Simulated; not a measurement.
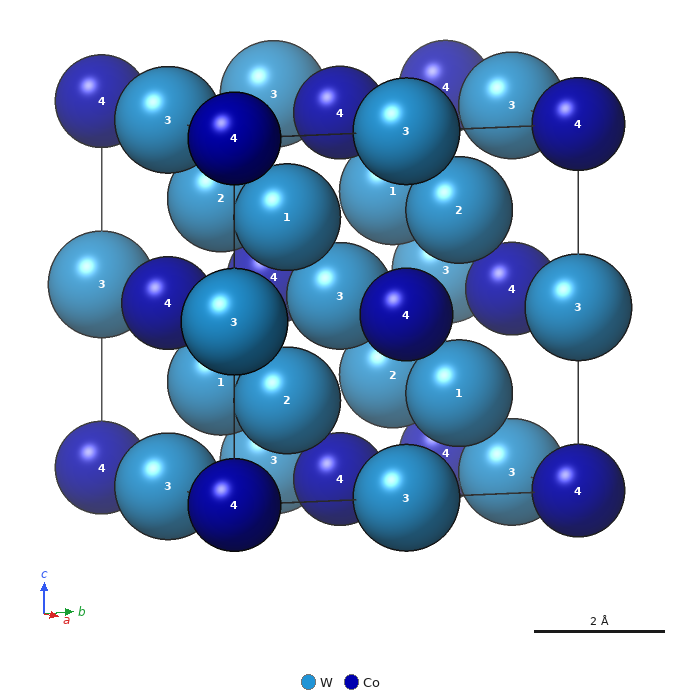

Fig. 1: The structure (spheres-only view of the cell 4 times as large as that of the calculation, set on its symmetry axes, seen slightly off an axis; atoms are numbered from 1 in the order of the input).

## Single-point calculation, with input and output: CoW₃ (part 1 of 2)

System: CoW₃ (Fm-3m, 4 atoms in the cell).
Method: DFT PBEsol, scalar-relativistic, plane waves, PAW, spin-polarised.

The structure was built on a prototype by a generator; it need not be a known phase. It belongs to a series of runs on one base structure; here: volume fm: 0.8 V/V0. Figures and captions count atoms from 1; the log counts them from 0 in places.

The program's output
```
Engine: dft, x86_64-unknown-linux-gnu
Pseudopotentials: kind: paw
Pseudopotential: W, paw, valence charge 14, recommended cutoff 420 eV (normal), W.paw
Pseudopotential: Co, paw, valence charge 17, recommended cutoff 420 eV (normal), Co.paw
Functional definition: PBEsol
  exchange = pbesol_x
  correlation = pbesol_c
Crystal: 4 atoms, lattice volume = 46.389 Å³
Basis set: ecut = 420 eV, 893 PW (Γ), exchange–correlation on 54×54×54 points (8 copies of the dense FFT grid, shifted against one another)
Bands: 37, of which v1, the nominal top of the filled ones, is band 30 counted from 1 (29 counted from 0)
Symmetry: 48 space group operations
Space group: Fm-3m (ITA 225), of the structure as read, at distance tolerance 3.6e-5 Å
Magnetic group: BNS 225.116 (UNI 1618), of the structure as read, at distance tolerance 3.6e-5 Å
k-points: 72 of 1728
Non-local potential: W, projectors of the file, l = 0: 3, l = 1: 2, l = 2: 2, l = 3: 1
Non-local potential: Co, projectors of the file, l = 0: 3, l = 1: 2, l = 2: 3, l = 3: 1
PAW form: soft (Blöchl's): semilocal exchange-correlation on the pseudo side does not see the compensation charge
PAW frozen core: W, regenerated for the run's functional, and the local potential with it (the file was generated under x = pbe(κ = 0.804, μ = 0.2195149727645171), c = pbe(β = 0.06672455060314922))
PAW frozen core: Co, regenerated for the run's functional, and the local potential with it (the file was generated under x = pbe(κ = 0.804, μ = 0.2195149727645171), c = pbe(β = 0.06672455060314922))
PAW one-centre angular grid: W, 590 points (default); XC on 64 Gauss nodes
PAW one-centre angular grid: Co, 590 points (default); XC on 64 Gauss nodes
Initial density: superposition of atomic densities (chi_scale 0.1, normalization cell)
Starting moments: Σ|m| = 2 μB on 1 of 4 sites
Initial wavefunctions: pseudopotential atomic-orbital guess
Functional: x = pbesol(κ = 0.804, μ = 0.12345679012345678), c = pbesol(β = 0.046)
SCF iter   1: F=—  HF=-35858.961777 eV  |F-HF|=—  |Δ(HF+E_count)|=         —  Δρ=6.86e-2 (↑5.47e-2 ↓6.86e-2)  dr2=2.07e0  dr2_m=1.18e0  M=1.132 μB ∫|m|=1.229 μB  β_m=0.30  ethr=3.10e-3  ⟨swp⟩=5.7  Hψ=19356  notcnv=0
preconditioner: auto → Kerker (q_TF=auto, 2.840 Å⁻¹)  [metal: Δε(μ)=0.002 eV  Ē_g=6.930 eV  σ=0.100 eV  W_gap=0.01  n_scr=14 (ndim 8)  ℏωp=28.3 eV  f_vac=0.000  D(μ)=2.84/eV (n_scr^D=26)]
spin=Collinear: Kerker preconditioning applied to the charge; magnetization (m = ρ↑ − ρ↓) channel mixes plain (no charge-response kernel on spin).
SCF iter   2: F=—  HF=-35858.771523 eV  |F-HF|=—  |Δ(HF+E_count)|=   1.90e-1  Δρ=5.22e-2 (↑5.22e-2 ↓3.24e-2)  dr2=8.59e-1  dr2_m=4.97e-1  M=1.200 μB ∫|m|=1.291 μB  β_m=0.30  ethr=3.10e-3  ⟨swp⟩=2.0  Hψ=7207  notcnv=0  defer=298
SCF iter   3: F=—  HF=-35858.671951 eV  |F-HF|=—  |Δ(HF+E_count)|=   9.96e-2  Δρ=4.83e-2 (↑2.80e-2 ↓4.83e-2)  dr2=7.32e-1  dr2_m=5.04e-1  M=1.070 μB ∫|m|=1.154 μB  β_m=0.30  ethr=1.46e-3  ⟨swp⟩=2.1  Hψ=6876  notcnv=0  defer=298
SCF iter   4: F=—  HF=-35858.583662 eV  |F-HF|=—  |Δ(HF+E_count)|=   8.83e-2  Δρ=2.29e-2 (↑2.29e-2 ↓1.83e-2)  dr2=3.22e-2  dr2_m=1.75e-1  M=1.147 μB ∫|m|=1.223 μB  β_m=0.30  ethr=1.24e-3  ⟨swp⟩=2.1  Hψ=8269  notcnv=0  defer=301
SCF iter   5: F=—  HF=-35858.600445 eV  |F-HF|=—  |Δ(HF+E_count)|=   1.68e-2  Δρ=2.39e-2 (↑1.52e-2 ↓2.39e-2)  dr2=3.56e-2  dr2_m=1.61e-1  M=1.081 μB ∫|m|=1.154 μB  β_m=0.30  ethr=5.46e-5  ⟨swp⟩=2.4  Hψ=8975  notcnv=0  defer=280
SCF iter   6: F=—  HF=-35858.610282 eV  |F-HF|=—  |Δ(HF+E_count)|=   9.84e-3  Δρ=1.57e-2 (↑1.45e-2 ↓1.57e-2)  dr2=8.82e-4  dr2_m=9.65e-2  M=1.073 μB ∫|m|=1.141 μB  β_m=0.30  ethr=5.46e-5  ⟨swp⟩=1.5  Hψ=5787  notcnv=0  defer=280
SCF iter   7: F=—  HF=-35858.617759 eV  |F-HF|=—  |Δ(HF+E_count)|=   7.48e-3  Δρ=1.30e-2 (↑1.30e-2 ↓1.21e-2)  dr2=2.48e-4  dr2_m=6.70e-2  M=1.054 μB ∫|m|=1.119 μB  β_m=0.30  ethr=1.50e-6  ⟨swp⟩=2.1  Hψ=7967  notcnv=0  defer=280
SCF iter   8: F=—  HF=-35858.622729 eV  |F-HF|=—  |Δ(HF+E_count)|=   4.97e-3  Δρ=1.14e-2 (↑1.07e-2 ↓1.14e-2)  dr2=3.46e-4  dr2_m=5.21e-2  M=1.029 μB ∫|m|=1.092 μB  β_m=0.30  ethr=4.21e-7  ⟨swp⟩=2.1  Hψ=9028  notcnv=0  defer=280
SCF iter   9: F=—  HF=-35858.626323 eV  |F-HF|=—  |Δ(HF+E_count)|=   3.59e-3  Δρ=1.05e-2 (↑8.96e-3 ↓1.05e-2)  dr2=1.42e-3  dr2_m=4.04e-2  M=1.007 μB ∫|m|=1.067 μB  β_m=0.30  ethr=4.21e-7  ⟨swp⟩=2.0  Hψ=8735  notcnv=0  defer=280
SCF iter  10: F=—  HF=-35858.629188 eV  |F-HF|=—  |Δ(HF+E_count)|=   2.87e-3  Δρ=1.07e-2 (↑7.04e-3 ↓1.07e-2)  dr2=6.27e-3  dr2_m=3.32e-2  M=0.984 μB ∫|m|=1.041 μB  β_m=0.30  ethr=4.21e-7  ⟨swp⟩=2.0  Hψ=7715  notcnv=0  defer=280
Mixer restart at iter 10: flushing history
spin-set hold released at iteration 10 (site moments contracting): the magnetisation degrees of freedom join the quasi-Newton model from the next iteration; the mixer history was flushed
SCF iter  11: F=—  HF=-35858.630927 eV  |F-HF|=—  |Δ(HF+E_count)|=   1.74e-3  Δρ=8.24e-3 (↑8.24e-3 ↓5.28e-3)  dr2=2.30e-3  dr2_m=1.94e-2  M=0.981 μB ∫|m|=1.035 μB  β_m=0.61  ethr=4.21e-7  ⟨swp⟩=2.6  Hψ=9687  notcnv=0  defer=280
SCF iter  12: F=—  HF=-35858.637196 eV  |F-HF|=—  |Δ(HF+E_count)|=   6.27e-3  Δρ=1.37e-2 (↑1.36e-3 ↓1.37e-2)  dr2=6.11e-2  dr2_m=2.27e-2  M=0.917 μB ∫|m|=0.967 μB  β_m=0.25  ethr=4.21e-7  ⟨swp⟩=3.0  Hψ=11197  notcnv=0  defer=280  recentre
SCF iter  13: F=—  HF=-35858.633669 eV  |F-HF|=—  |Δ(HF+E_count)|=   3.53e-3  Δρ=5.68e-3 (↑5.68e-3 ↓4.12e-3)  dr2=5.93e-4  dr2_m=1.02e-2  M=0.938 μB ∫|m|=0.987 μB  β_m=0.44  ethr=4.21e-7  ⟨swp⟩=3.0  Hψ=11586  notcnv=0  defer=279
SCF iter  14: F=—  HF=-35858.636257 eV  |F-HF|=—  |Δ(HF+E_count)|=   2.59e-3  Δρ=2.07e-3 (↑2.07e-3 ↓1.66e-3)  dr2=5.65e-5  dr2_m=1.46e-3  M=0.861 μB ∫|m|=0.902 μB  β_m=0.83  ethr=4.21e-7  ⟨swp⟩=2.6  Hψ=10005  notcnv=0  defer=274
SCF iter  15: F=—  HF=-35858.637033 eV  |F-HF|=—  |Δ(HF+E_count)|=   7.76e-4  Δρ=1.28e-3 (↑1.28e-3 ↓1.11e-3)  dr2=1.56e-5  dr2_m=6.06e-4  M=0.820 μB ∫|m|=0.856 μB  β_m=0.92  ethr=9.57e-8  ⟨swp⟩=2.5  Hψ=9793  notcnv=0  defer=275
SCF iter  16: F=—  HF=-35858.637620 eV  |F-HF|=—  |Δ(HF+E_count)|=   5.87e-4  Δρ=9.94e-4 (↑4.70e-4 ↓9.94e-4)  dr2=1.19e-4  dr2_m=2.21e-4  M=0.753 μB ∫|m|=0.786 μB  β_m=0.96  ethr=2.64e-8  ⟨swp⟩=3.0  Hψ=11251  notcnv=0  defer=275
SCF iter  17: F=—  HF=-35858.637999 eV  |F-HF|=—  |Δ(HF+E_count)|=   3.79e-4  Δρ=1.23e-3 (↑3.00e-4 ↓1.23e-3)  dr2=7.56e-4  dr2_m=1.17e-4  M=0.672 μB ∫|m|=0.701 μB  β_m=0.94  ethr=2.64e-8  ⟨swp⟩=3.0  Hψ=11259  notcnv=0  defer=276
SCF iter  18: F=—  HF=-35858.638054 eV  |F-HF|=—  |Δ(HF+E_count)|=   5.50e-5  Δρ=3.55e-4 (↑3.55e-4 ↓6.52e-5)  dr2=5.42e-5  dr2_m=1.28e-5  M=0.627 μB ∫|m|=0.655 μB  β_m=0.97  ethr=2.64e-8  ⟨swp⟩=2.7  Hψ=10486  notcnv=0  defer=276
SCF iter  19: F=—  HF=-35858.638092 eV  |F-HF|=—  |Δ(HF+E_count)|=   3.79e-5  Δρ=3.12e-4 (↑3.12e-4 ↓6.21e-5)  dr2=4.72e-5  dr2_m=8.51e-6  M=0.601 μB ∫|m|=0.628 μB  β_m=0.94  ethr=2.64e-8  ⟨swp⟩=2.2  Hψ=9156  notcnv=0  defer=276
SCF iter  20: F=—  HF=-35858.638131 eV  |F-HF|=—  |Δ(HF+E_count)|=   3.95e-5  Δρ=2.08e-4 (↑2.08e-4 ↓9.26e-5)  dr2=6.60e-6  dr2_m=9.37e-6  M=0.568 μB ∫|m|=0.594 μB  β_m=0.46  ethr=2.64e-8  ⟨swp⟩=2.4  Hψ=9523  notcnv=0  defer=276
SCF iter  21: F=—  HF=-35858.638165 eV  |F-HF|=—  |Δ(HF+E_count)|=   3.35e-5  Δρ=1.80e-4 (↑1.80e-4 ↓1.25e-4)  dr2=2.30e-6  dr2_m=9.76e-6  M=0.539 μB ∫|m|=0.564 μB  β_m=0.54  ethr=1.12e-8  ⟨swp⟩=2.8  Hψ=10104  notcnv=0  defer=274
SCF iter  22: F=—  HF=-35858.638207 eV  |F-HF|=—  |Δ(HF+E_count)|=   4.27e-5  Δρ=2.07e-4 (↑2.07e-4 ↓1.18e-4)  dr2=4.84e-6  dr2_m=1.11e-5  M=0.502 μB ∫|m|=0.525 μB  β_m=0.50  ethr=3.90e-9  ⟨swp⟩=3.0  Hψ=11271  notcnv=0  defer=274
SCF iter  23: F=—  HF=-35858.638161 eV  |F-HF|=—  |Δ(HF+E_count)|=   4.59e-5  Δρ=2.22e-4 (↑2.22e-4 ↓6.89e-5)  dr2=1.21e-5  dr2_m=8.68e-6  M=0.543 μB ∫|m|=0.568 μB  β_m=0.97  ethr=3.90e-9  ⟨swp⟩=3.0  Hψ=11314  notcnv=0  defer=274
SCF iter  24: F=—  HF=-35858.638140 eV  |F-HF|=—  |Δ(HF+E_count)|=   2.15e-5  Δρ=2.18e-4 (↑2.18e-4 ↓7.66e-5)  dr2=1.00e-5  dr2_m=8.96e-6  M=0.561 μB ∫|m|=0.587 μB  β_m=0.56  ethr=3.90e-9  ⟨swp⟩=2.8  Hψ=10229  notcnv=0  defer=272
SCF iter  25: F=—  HF=-35858.638184 eV  |F-HF|=—  |Δ(HF+E_count)|=   4.38e-5  Δρ=1.71e-4 (↑1.71e-4 ↓1.13e-4)  dr2=3.25e-6  dr2_m=8.37e-6  M=0.522 μB ∫|m|=0.547 μB  β_m=0.95  ethr=3.90e-9  ⟨swp⟩=3.0  Hψ=11277  notcnv=0  defer=272
SCF iter  26: F=—  HF=-35858.638250 eV  |F-HF|=—  |Δ(HF+E_count)|=   6.61e-5  Δρ=3.91e-4 (↑5.60e-5 ↓3.91e-4)  dr2=4.23e-5  dr2_m=1.92e-5  M=0.466 μB ∫|m|=0.489 μB  β_m=0.06  ethr=3.90e-9  ⟨swp⟩=3.1  Hψ=11437  notcnv=0  defer=272  recentre
SCF iter  27: F=—  HF=-35858.638204 eV  |F-HF|=—  |Δ(HF+E_count)|=   4.53e-5  Δρ=2.29e-4 (↑2.29e-4 ↓7.49e-5)  dr2=3.13e-5  dr2_m=6.32e-6  M=0.507 μB ∫|m|=0.530 μB  β_m=0.12  ethr=3.90e-9  ⟨swp⟩=3.0  Hψ=11378  notcnv=0  defer=272
SCF iter  28: F=—  HF=-35858.638227 eV  |F-HF|=—  |Δ(HF+E_count)|=   2.21e-5  Δρ=1.70e-4 (↑1.70e-4 ↓6.76e-5)  dr2=1.28e-5  dr2_m=4.94e-6  M=0.484 μB ∫|m|=0.507 μB  β_m=0.26  ethr=3.90e-9  ⟨swp⟩=2.9  Hψ=10491  notcnv=0  defer=272
SCF iter  29: F=—  HF=-35858.638305 eV  |F-HF|=—  |Δ(HF+E_count)|=   7.87e-5  Δρ=2.65e-4 (↑2.65e-4 ↓2.84e-5)  dr2=3.89e-5  dr2_m=7.25e-6  M=0.422 μB ∫|m|=0.442 μB  β_m=0.73  ethr=3.90e-9  ⟨swp⟩=3.3  Hψ=11480  notcnv=0  defer=272
SCF iter  30: F=—  HF=-35858.638270 eV  |F-HF|=—  |Δ(HF+E_count)|=   3.57e-5  Δρ=2.90e-4 (↑2.90e-4 ↓3.63e-5)  dr2=4.54e-5  dr2_m=9.07e-6  M=0.451 μB ∫|m|=0.473 μB  β_m=0.60  ethr=3.90e-9  ⟨swp⟩=3.0  Hψ=11069  notcnv=0  defer=272
SCF iter  31: F=—  HF=-35858.638171 eV  |F-HF|=—  |Δ(HF+E_count)|=   9.88e-5  Δρ=1.62e-4 (↑1.62e-4 ↓1.14e-4)  dr2=3.51e-6  dr2_m=7.81e-6  M=0.534 μB ∫|m|=0.558 μB  β_m=0.93  ethr=3.90e-9  ⟨swp⟩=3.5  Hψ=12529  notcnv=0  defer=272
SCF iter  32: F=—  HF=-35858.638266 eV  |F-HF|=—  |Δ(HF+E_count)|=   9.48e-5  Δρ=2.70e-4 (↑2.70e-4 ↓3.23e-5)  dr2=4.06e-5  dr2_m=7.00e-6  M=0.455 μB ∫|m|=0.476 μB  β_m=0.05  ethr=3.90e-9  ⟨swp⟩=3.5  Hψ=12494  notcnv=0  defer=272  recentre
SCF iter  33: F=—  HF=-35858.638128 eV  |F-HF|=—  |Δ(HF+E_count)|=   1.38e-4  Δρ=1.42e-4 (↑1.42e-4 ↓9.43e-5)  dr2=2.52e-6  dr2_m=5.63e-6  M=0.570 μB ∫|m|=0.595 μB  β_m=0.05  ethr=3.90e-9  ⟨swp⟩=3.8  Hψ=14261  notcnv=0  defer=273
SCF iter  34: F=—  HF=-35858.638309 eV  |F-HF|=—  |Δ(HF+E_count)|=   1.81e-4  Δρ=1.84e-4 (↑1.84e-4 ↓6.18e-5)  dr2=1.23e-5  dr2_m=5.64e-6  M=0.417 μB ∫|m|=0.437 μB  β_m=0.09  ethr=3.90e-9  ⟨swp⟩=4.0  Hψ=15310  notcnv=0  defer=273
SCF iter  35: F=—  HF=-35858.638087 eV  |F-HF|=—  |Δ(HF+E_count)|=   2.22e-4  Δρ=2.34e-4 (↑2.34e-4 ↓6.46e-5)  dr2=3.74e-5  dr2_m=5.18e-6  M=0.603 μB ∫|m|=0.630 μB  β_m=0.95  ethr=3.90e-9  ⟨swp⟩=4.2  Hψ=15711  notcnv=0  defer=273
SCF iter  36: F=—  HF=-35858.636374 eV  |F-HF|=—  |Δ(HF+E_count)|=   1.71e-3  Δρ=2.73e-3 (↑2.73e-3 ↓8.61e-4)  dr2=1.77e-3  dr2_m=1.33e-3  M=0.873 μB ∫|m|=0.912 μB  β_m=0.50  ethr=3.90e-9  ⟨swp⟩=4.8  Hψ=16572  notcnv=0  defer=272  recentre
SCF iter  37: F=—  HF=-35858.638152 eV  |F-HF|=—  |Δ(HF+E_count)|=   1.78e-3  Δρ=2.36e-4 (↑2.36e-4 ↓3.92e-5)  dr2=2.05e-5  dr2_m=7.28e-6  M=0.553 μB ∫|m|=0.578 μB  β_m=0.58  ethr=3.90e-9  ⟨swp⟩=4.8  Hψ=16650  notcnv=0  defer=272
SCF iter  38: F=—  HF=-35858.638013 eV  |F-HF|=—  |Δ(HF+E_count)|=   1.38e-4  Δρ=3.54e-4 (↑3.54e-4 ↓1.14e-4)  dr2=2.87e-5  dr2_m=2.26e-5  M=0.648 μB ∫|m|=0.676 μB  β_m=0.37  ethr=3.90e-9  ⟨swp⟩=3.6  Hψ=13339  notcnv=0  defer=272
SCF iter  39: F=—  HF=-35858.638155 eV  |F-HF|=—  |Δ(HF+E_count)|=   1.42e-4  Δρ=1.71e-4 (↑1.71e-4 ↓1.38e-4)  dr2=5.98e-7  dr2_m=1.01e-5  M=0.547 μB ∫|m|=0.572 μB  β_m=0.37  ethr=3.90e-9  ⟨swp⟩=3.8  Hψ=13569  notcnv=0  defer=272
SCF iter  40: F=—  HF=-35858.638231 eV  |F-HF|=—  |Δ(HF+E_count)|=   7.56e-5  Δρ=2.03e-4 (↑2.03e-4 ↓9.70e-5)  dr2=5.58e-6  dr2_m=9.44e-6  M=0.482 μB ∫|m|=0.504 μB  β_m=0.08  ethr=1.01e-9  ⟨swp⟩=3.9  Hψ=14553  notcnv=0  defer=272
SCF iter  41: F=—  HF=-35858.638269 eV  |F-HF|=—  |Δ(HF+E_count)|=   3.82e-5  Δρ=2.18e-4 (↑2.18e-4 ↓8.95e-5)  dr2=8.24e-6  dr2_m=9.86e-6  M=0.450 μB ∫|m|=0.471 μB  β_m=0.04  ethr=1.01e-9  ⟨swp⟩=3.2  Hψ=11586  notcnv=0  defer=272
SCF iter  42: F=—  HF=-35858.638332 eV  |F-HF|=—  |Δ(HF+E_count)|=   6.28e-5  Δρ=2.67e-4 (↑2.67e-4 ↓3.44e-5)  dr2=2.92e-5  dr2_m=8.35e-6  M=0.400 μB ∫|m|=0.420 μB  ethr=1.01e-9  ⟨swp⟩=7.0  Hψ=24396  notcnv=0
Mixer restart at iter 42: flushing history
iteration 42: the SCF's residuals had fallen too slowly under its mixing. It goes on by minimising its free energy, and can end on another state than longer mixing would; under `scf.algorithm: density_mixing` no SCF does so, but by `scf.convergence.dm_fallback`
SCF iter  43: F=—  HF=-35858.638334 eV  |F-HF|=—  |Δ(HF+E_count)|=   2.21e-6  Δρ=1.90e-4 (↑1.75e-4 ↓1.90e-4)  dr2=4.30e-7  dr2_m=1.41e-5  M=0.396 μB ∫|m|=0.416 μB  ethr=1.01e-9  ⟨swp⟩=1.8  Hψ=20908  notcnv=0
```

Run time: the PBEsol single point behind this (4 atoms in its input) needed 1.7 min (wall time) on one thread of Intel Xeon 6975P-C (Granite Rapids), with a peak memory of 0.94 GiB. Launch command: `dft run input.yaml --threads 1 --pin off --max-ram 2560MiB --backend cpu --events-out ev --progress --plain --runs-dir out`. The host was shared with other jobs. The program was a development build.
